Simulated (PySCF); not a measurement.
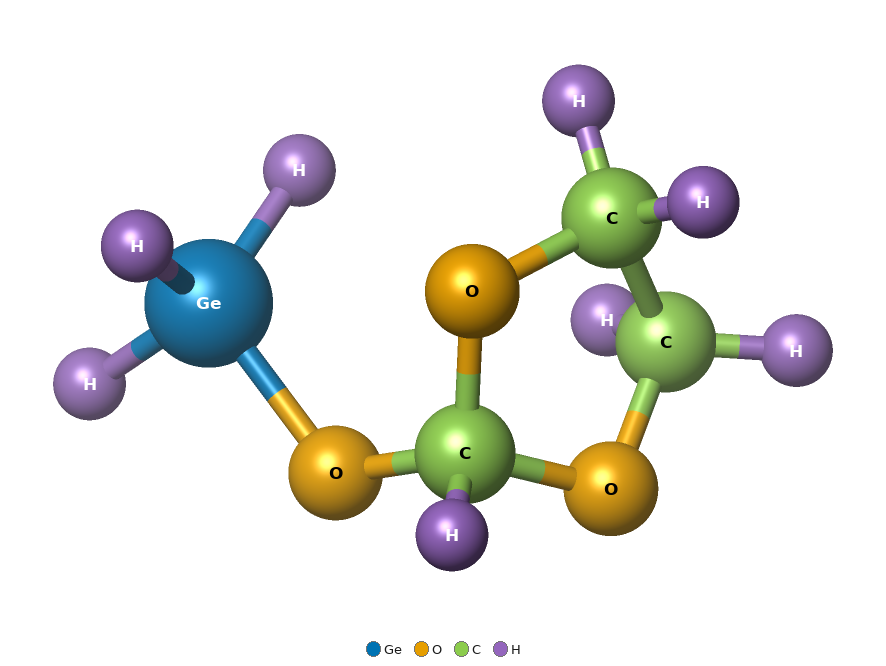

The computed structure is the end point of a GFN2-xTB optimisation. No frequency run is at hand to confirm it as a minimum. Method: B3LYP/pcJ-1 (pcSseg-1 on Ge), gas phase (PySCF 2.14.0).

What is the HOMO energy (Kohn–Sham orbital)?

−7.67 eV.

Estimate the dipole moment.

2.65 D.

Give the HOMO–LUMO gap at this level.

8.06 eV.

The geometry is semi-empirical. Around Ge such bond lengths and angles can be off by a tenth of an ångström or more and by several degrees, and values that hang on the shape move with them.

The PySCF run behind this (15 atoms in its input) took 82 s (wall time) on one thread (processor not recorded).
